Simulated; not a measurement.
Run report: GaNH₃ (charge −1), geometry relaxation

System: GaNH₃, charge −1.
Method: PBE0/def2-SVP, RKS.

The geometry comes from this level: PBE0-D4/def2-TZVP.

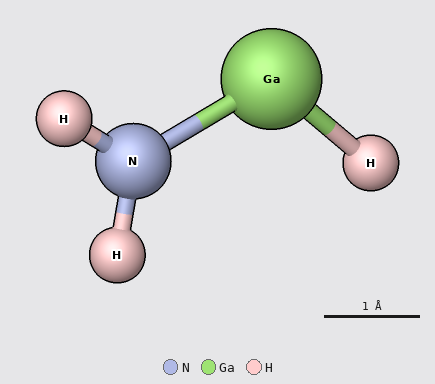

*The structure as given in the input (ball-and-stick view, seen at a tilt). Sticks mark near contacts.*

Bond lengths as drawn: Ga–H 1.59 Å, Ga–N 1.83 Å and H–N 1.01 Å.

### Input
```yaml
crystal:
  periodic: [false, false, false]
  atoms:
    - {symbol: N, position_ang: [-0.211900, -0.684000, 0.064700]}
    - {symbol: Ga, position_ang: [0.815500, 0.782900, 0.417000]}
    - {symbol: H, position_ang: [-0.946800, -0.701300, -0.625100]}
    - {symbol: H, position_ang: [-0.115200, -1.569300, 0.532000]}
    - {symbol: H, position_ang: [0.508200, 2.097900, -0.430100]}
basis:
  gaussian:
    orbitals: def2-SVP
total_charge: -1
relax: {}
magnetization:
  spin_polarized: false
hamiltonian:
  xc: pbe0
```

Launched with:
```bash
dft run input.yaml --threads 1 --pin off --max-ram 3480MiB --events-out events.jsonl --progress --plain --runs-dir runs
```

### The program's output
```
The last accepted step is kept in runs//last_step.txt (removed where the run ends without a failure and the disk answers)
Functional definition: PBE0
  name "PBE0"
  parameter a = 0.25
  parameter kappa = 0.804
  parameter beta = 0.06672455060314922
  exchange = (1 - a)*pbe_x(kappa = kappa, mu = beta*pi^2/3) + a*exact_x
  correlation = pbe_c(beta = beta)
661 factors; integrals over basis functions are off by at most 3.0e-4 eV
mean field evaluation 1: about -53898.7153 eV, gradient 2.2e1 eV
mean field evaluation 2: about -53899.1291 eV, gradient 2.2e1 eV
mean field evaluation 4: about -53899.7082 eV, gradient 4.1e-1 eV
mean field evaluation 8: about -53899.7167 eV, gradient 5.9e-2 eV
mean field -53899.71668189 eV, -1980.7780535193 hartree, gradient 6.5e-5 eV, S^2 0.000000; 0 other end points of the search recorded, 0 dependent functions left out
the calculation of the forces begins
reference -53899.71670383 eV, -1980.7780543256 hartree; 21, 21 occupied and 40, 40 virtual orbitals, 661 factors
relax step   1: F+E_penalty+E_count = -53899.71668189 eV  Δ(F+E_penalty+E_count) = +0.000e0 eV  max|allowed force component| = 2.353e0 eV/Å  Δτ_max = 0.0000 Å  (24 SCF iters, accepted)
these checks for a lower state are left out or cut short: starts, cluster_reference, orbital_swaps, neighbouring_geometries, increment
661 factors; integrals over basis functions are off by at most 3.2e-4 eV
mean field evaluation 16: about -53900.0556 eV, gradient 1.1e1 eV
mean field -53900.17276439 eV, -1980.7948142419 hartree, gradient 1.8e-5 eV, S^2 0.000000; 0 other end points of the search recorded, 0 dependent functions left out
the calculation of the forces begins
reference -53900.17278595 eV, -1980.7948150344 hartree; 21, 21 occupied and 40, 40 virtual orbitals, 661 factors
relax step   2: F+E_penalty+E_count = -53900.17276439 eV  Δ(F+E_penalty+E_count) = -4.561e-1 eV  max|allowed force component| = 6.373e-1 eV/Å  Δτ_max = 0.1949 Å  (28 SCF iters, accepted)
these checks for a lower state are left out or cut short: starts, cluster_reference, orbital_swaps, neighbouring_geometries, increment
661 factors; integrals over basis functions are off by at most 3.2e-4 eV
mean field -53900.19947261 eV, -1980.7957957511 hartree, gradient 7.4e-5 eV, S^2 0.000000; 0 other end points of the search recorded, 0 dependent functions left out
the calculation of the forces begins
reference -53900.19949423 eV, -1980.7957965454 hartree; 21, 21 occupied and 40, 40 virtual orbitals, 661 factors
relax step   3: F+E_penalty+E_count = -53900.19947261 eV  Δ(F+E_penalty+E_count) = -2.671e-2 eV  max|allowed force component| = 1.442e-1 eV/Å  Δτ_max = 0.1017 Å  (25 SCF iters, accepted)
these checks for a lower state are left out or cut short: starts, cluster_reference, orbital_swaps, neighbouring_geometries, increment
661 factors; integrals over basis functions are off by at most 3.2e-4 eV
mean field evaluation 32: about -53900.2036 eV, gradient 6.5e-5 eV
mean field -53900.20357143 eV, -1980.7959463798 hartree, gradient 6.5e-5 eV, S^2 0.000000; 0 other end points of the search recorded, 0 dependent functions left out
the calculation of the forces begins
reference -53900.20359308 eV, -1980.7959471754 hartree; 21, 21 occupied and 40, 40 virtual orbitals, 661 factors
relax step   4: F+E_penalty+E_count = -53900.20357143 eV  Δ(F+E_penalty+E_count) = -4.099e-3 eV  max|allowed force component| = 6.424e-2 eV/Å  Δτ_max = 0.0381 Å  (26 SCF iters, accepted)
these checks for a lower state are left out or cut short: starts, cluster_reference, orbital_swaps, neighbouring_geometries, increment
661 factors; integrals over basis functions are off by at most 3.2e-4 eV
mean field -53900.20407615 eV, -1980.7959649280 hartree, gradient 1.2e-5 eV, S^2 0.000000; 0 other end points of the search recorded, 0 dependent functions left out
the calculation of the forces begins
reference -53900.20409781 eV, -1980.7959657240 hartree; 21, 21 occupied and 40, 40 virtual orbitals, 661 factors
relax step   5: F+E_penalty+E_count = -53900.20407615 eV  Δ(F+E_penalty+E_count) = -5.047e-4 eV  max|allowed force component| = 3.815e-2 eV/Å  Δτ_max = 0.0069 Å  (23 SCF iters, accepted)
these checks for a lower state are left out or cut short: starts, cluster_reference, orbital_swaps, neighbouring_geometries, increment
661 factors; integrals over basis functions are off by at most 3.2e-4 eV
mean field -53900.20456707 eV, -1980.7959829691 hartree, gradient 6.4e-5 eV, S^2 0.000000; 0 other end points of the search recorded, 0 dependent functions left out
the calculation of the forces begins
reference -53900.20458876 eV, -1980.7959837660 hartree; 21, 21 occupied and 40, 40 virtual orbitals, 661 factors
relax step   6: F+E_penalty+E_count = -53900.20456707 eV  Δ(F+E_penalty+E_count) = -4.909e-4 eV  max|allowed force component| = 3.013e-2 eV/Å  Δτ_max = 0.0163 Å  (25 SCF iters, accepted)
these checks for a lower state are left out or cut short: starts, cluster_reference, orbital_swaps, neighbouring_geometries, increment
661 factors; integrals over basis functions are off by at most 3.2e-4 eV
mean field -53900.20459655 eV, -1980.7959840524 hartree, gradient 3.7e-5 eV, S^2 0.000000; 0 other end points of the search recorded, 0 dependent functions left out
the calculation of the forces begins
reference -53900.20461824 eV, -1980.7959848495 hartree; 21, 21 occupied and 40, 40 virtual orbitals, 661 factors
relax step   7: F+E_penalty+E_count = -53900.20459655 eV  Δ(F+E_penalty+E_count) = -2.948e-5 eV  max|allowed force component| = 3.067e-3 eV/Å  Δτ_max = 0.0027 Å  (20 SCF iters, accepted)
```

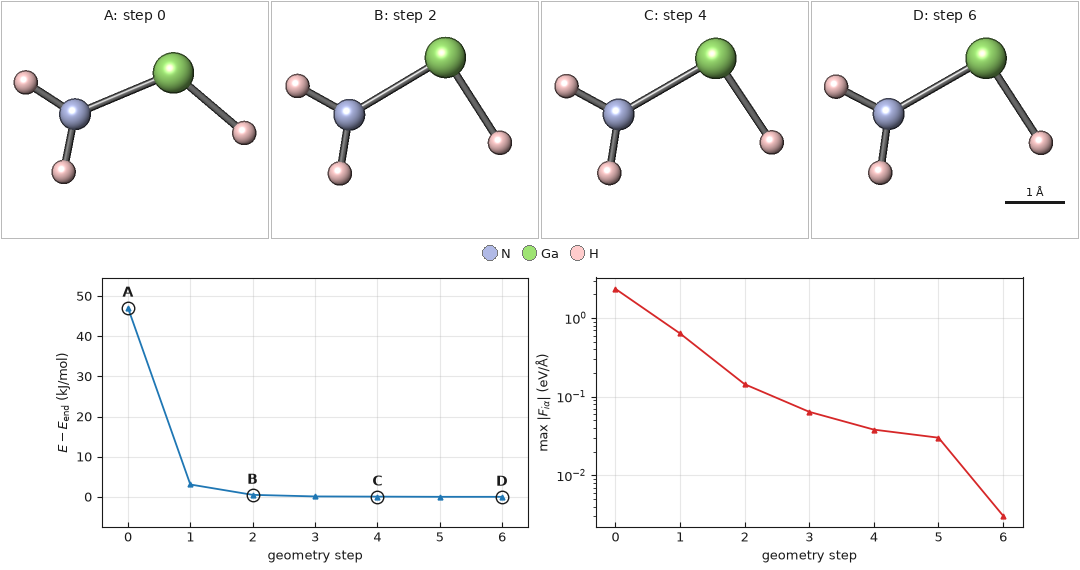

*Frames of the relaxation (ball-and-stick view, seen on its broad side) above the curves, on which the letters mark them (the first geometry is step 0 here and step 1 in the log).*

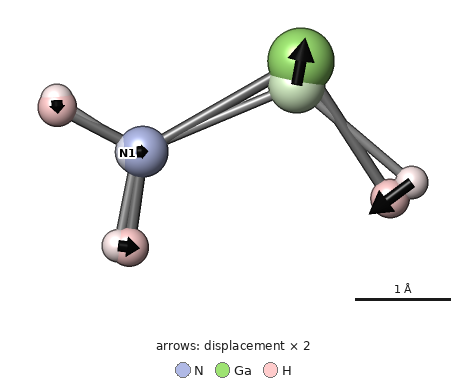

*Start (faint) and end (solid) with the displacements as black arrows, magnified 2 times (ball-and-stick view, seen on its broad side). The two geometries are laid on each other by the best rigid fit.*

H5 moves most after the best rigid fit: 0.28 Å. Largest moves by element: H 0.28 Å, Ga 0.25 Å, N 0.06 Å. Distances before and after: Ga2–H5 1.594 → 1.731 Å, N1–Ga2 1.825 → 1.919 Å, N1–H3 1.008 → 1.017 Å. Among the angles that change: N1–Ga2–H5 116.9° → 93.2°, Ga2–N1–H3 123.8° → 127.7°, H3–N1–H4 111.9° → 109.7°. Over 6 geometry steps the energy falls by 47.1 kJ/mol. Largest force component: 2.4 eV/Å at the start, 0.0031 eV/Å at the end. (Atoms are counted from 1 in the order of the input.)

```
661 factors; integrals over basis functions are off by at most 3.2e-4 eV
mean field -53900.20459655 eV, -1980.7959840524 hartree, gradient 3.7e-5 eV, S^2 0.000000; 1 other end points of the search recorded, 0 dependent functions left out
the calculation of the forces begins
reference -53900.20461824 eV, -1980.7959848495 hartree; 21, 21 occupied and 40, 40 virtual orbitals, 661 factors
Total energy: -53900.20461824 eV, -1980.7959848495 hartree
Atom 0 at    -0.189609    -0.626295     0.061082 Å, force     0.002770     0.001896     0.001969 eV/Å
Atom 1 at     1.000689     0.782068     0.593653 Å, force    -0.000061    -0.000744    -0.000025 eV/Å
Atom 2 at    -0.919612    -0.588819    -0.646128 Å, force    -0.002588     0.000768    -0.003067 eV/Å
Atom 3 at    -0.163812    -1.552700     0.478262 Å, force     0.000253    -0.002179     0.001357 eV/Å
Atom 4 at     0.322143     1.911946    -0.528369 Å, force    -0.000375     0.000259    -0.000234 eV/Å
Dipole moment:    -0.350872    -0.456447    -0.138985 e Å
```

### Trajectory as extended XYZ (Å, eV, eV/Å), 7 frames, from step=1 to step=7
```
5
Properties=species:S:1:pos:R:3:forces:R:3 step=1 energy=-53899.71668
N    -0.2119   -0.6840    0.0647   -1.0088  -0.0863  -0.9195
Ga    0.8155    0.7829    0.4170    2.3526   0.1768   2.1548
H    -0.9468   -0.7013   -0.6251   -0.5318  -0.3884  -0.3386
H    -0.1152   -1.5693    0.5320    0.1105  -0.1833   0.1816
H     0.5082    2.0979   -0.4301   -0.9225   0.4813  -1.0782
5
Properties=species:S:1:pos:R:3:forces:R:3 step=2 energy=-53900.17276
N    -0.2021   -0.6363    0.0540   -0.4004  -0.1022  -0.3363
Ga    0.9511    0.7608    0.5551    0.6373   0.3745   0.4459
H    -0.9400   -0.6331   -0.6473   -0.0128  -0.0871   0.0254
H    -0.1346   -1.5419    0.5016   -0.0423  -0.1263   0.0128
H     0.3753    1.9767   -0.5050   -0.1818  -0.0590  -0.1479
5
Properties=species:S:1:pos:R:3:forces:R:3 step=3 energy=-53900.19947
N    -0.1954   -0.6127    0.0506    0.0208  -0.1442   0.0806
Ga    1.0057    0.7689    0.6039   -0.0555   0.1358  -0.1104
H    -0.9299   -0.5949   -0.6536    0.0387   0.0206   0.0278
H    -0.1480   -1.5309    0.4837   -0.0737  -0.0528  -0.0471
H     0.3174    1.8958   -0.5261    0.0696   0.0405   0.0491
5
Properties=species:S:1:pos:R:3:forces:R:3 step=4 energy=-53900.20357
N    -0.1981   -0.6263    0.0535    0.0642   0.0194   0.0527
Ga    0.9971    0.7777    0.5919   -0.0230   0.0130  -0.0272
H    -0.9324   -0.6094   -0.6499   -0.0040   0.0054  -0.0061
H    -0.1523   -1.5450    0.4859   -0.0359  -0.0124  -0.0289
H     0.3355    1.9292   -0.5229   -0.0013  -0.0254   0.0095
5
Properties=species:S:1:pos:R:3:forces:R:3 step=5 energy=-53900.20408
N    -0.1957   -0.6255    0.0555    0.0382  -0.0018   0.0369
Ga    0.9981    0.7789    0.5923   -0.0105   0.0124  -0.0152
H    -0.9290   -0.6041   -0.6489   -0.0018   0.0090  -0.0055
H    -0.1554   -1.5466    0.4836   -0.0236  -0.0069  -0.0194
H     0.3317    1.9235   -0.5241   -0.0022  -0.0127   0.0032
5
Properties=species:S:1:pos:R:3:forces:R:3 step=6 energy=-53900.20457
N    -0.1896   -0.6268    0.0610   -0.0210   0.0247  -0.0301
Ga    1.0000    0.7815    0.5929    0.0089   0.0080   0.0054
H    -0.9203   -0.5905   -0.6463    0.0116   0.0014   0.0107
H    -0.1636   -1.5522    0.4788    0.0027  -0.0282   0.0141
H     0.3233    1.9143   -0.5279   -0.0023  -0.0059   0.0000
5
Properties=species:S:1:pos:R:3:forces:R:3 step=7 energy=-53900.20460
N    -0.1896   -0.6263    0.0611    0.0028   0.0019   0.0020
Ga    1.0007    0.7821    0.5937   -0.0001  -0.0007   0.0000
H    -0.9196   -0.5888   -0.6461   -0.0026   0.0008  -0.0031
H    -0.1638   -1.5527    0.4783    0.0003  -0.0022   0.0014
H     0.3221    1.9119   -0.5284   -0.0004   0.0003  -0.0002
```

### Results in brief

```csv
quantity,value
outcome,converged
total energy,−1980.795985 hartree
basis functions,61
largest force,0.004 eV/Å
SCF solution under orbital rotations,stable
hardware,"1 thread of Arm Neoverse V1, 24 GiB of memory available, shared host"
wall time,14 s
peak memory,0.11 GiB
```
